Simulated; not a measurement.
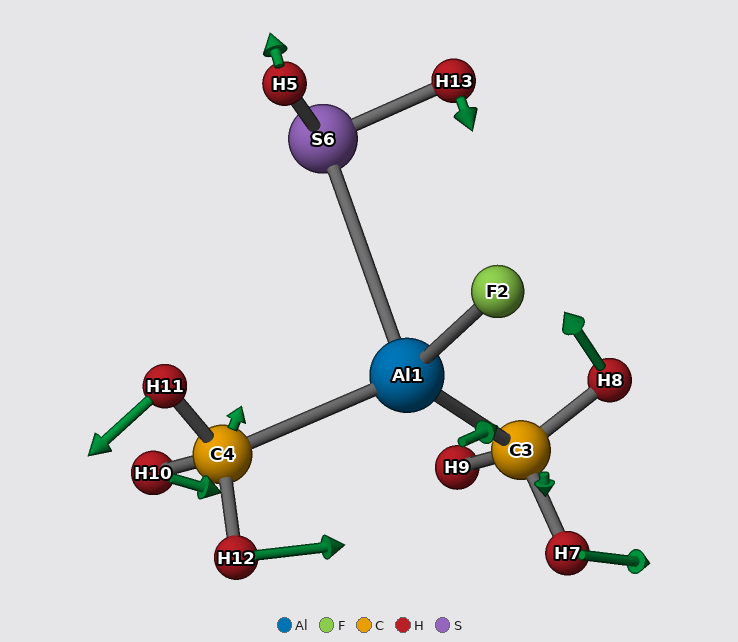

The arrows show one normal mode. Harmonic vibrations computed with RKS PBE0-D4/def2-TZVP at a stationary point of the same level.

What kind of motion is it?

Answer. Mostly Al–C–H bending.

At what wavenumber does it lie?

Answer. 601 cm⁻¹; it is mode 13 of 33 counted from the lowest.

Cost: the PBE0-D4/def2-TZVP vibrational analysis behind this (13 atoms in its input) took 2.2 min (wall time) on 8 threads of Arm Neoverse V1. The host was shared, so the time is rough. The program was a development build.
